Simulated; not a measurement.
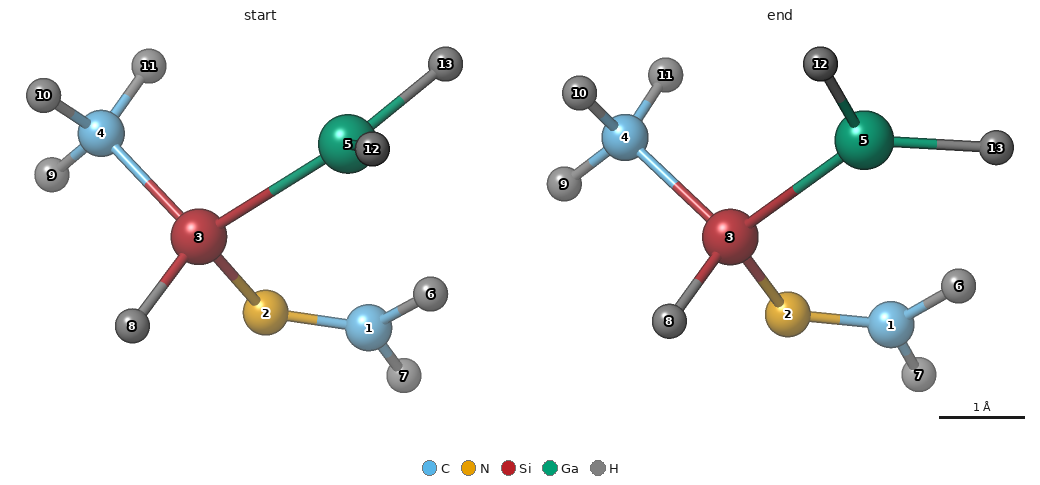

The structure of C₂H₈GaNSi before (left) and after (right) a relaxation, at one scale.

Style: ball-and-stick. Shown from a free direction.

The start comes from GFN2-xTB.

Level of theory: RKS PBE0-D4/def2-TZVP.

Input file:
```yaml
crystal:
  periodic: [false, false, false]
  atoms:
    - {symbol: C, position_ang: [-0.361780, 1.603590, 1.507760]}
    - {symbol: N, position_ang: [-0.994780, 0.642790, 1.042140]}
    - {symbol: Si, position_ang: [-0.641640, -0.159920, -0.475010]}
    - {symbol: C, position_ang: [-0.576880, -2.024530, -0.061480]}
    - {symbol: Ga, position_ang: [1.500160, 0.723490, -1.233130]}
    - {symbol: H, position_ang: [0.514420, 2.068240, 0.989600]}
    - {symbol: H, position_ang: [-0.639460, 2.046940, 2.457960]}
    - {symbol: H, position_ang: [-1.855300, 0.146990, -1.264110]}
    - {symbol: H, position_ang: [-1.431010, -2.330650, 0.533490]}
    - {symbol: H, position_ang: [-0.573490, -2.610250, -0.977000]}
    - {symbol: H, position_ang: [0.325430, -2.268500, 0.494960]}
    - {symbol: H, position_ang: [1.862990, 1.402460, -2.662500]}
    - {symbol: H, position_ang: [2.871340, 0.759340, -0.352680]}
basis:
  gaussian: {orbitals: def2-TZVP}
hamiltonian: {xc: pbe0, dispersion: d4}
relax: {f_tol: 0.005, max_steps: 150}
```

Run as
```bash
dft run in.yaml --threads 4 --pin off --events-out ev --progress --plain --max-ram 10444MiB
```

Question: Summarise the run.

Answer: Over 25 accepted moves (30 points after the start) the energy falls by 0.188 eV. Largest force component: 0.86 eV/Å at the start, 0.0042 eV/Å at the end. The line search rejected the trial steps at points 3, 7, 15, 16, 21 of the run, counted from 0. H12 moves most after the best rigid fit: 1.35 Å. Largest moves by element: H 1.35 Å, C 0.26 Å, Si 0.14 Å, Ga 0.14 Å, N 0.11 Å. Near-neighbour distances that change, for instance: Ga5–H13 1.630 → 1.579 Å, Ga5–H12 1.623 → 1.578 Å, Si3–C4 1.911 → 1.873 Å, C1–H6 1.119 → 1.102 Å. Among the angles between lasting bonds that change: Ga5–Si3–H8 118.7° → 107.7°, N2–Si3–Ga5 106.3° → 116.1°, H12–Ga5–H13 106.2° → 115.6°. Among other motions, groups turn about Si3–Ga5 by about 60°. Cost: 110 s on 4 threads of Intel Xeon Platinum 8488C, with other jobs on the host.
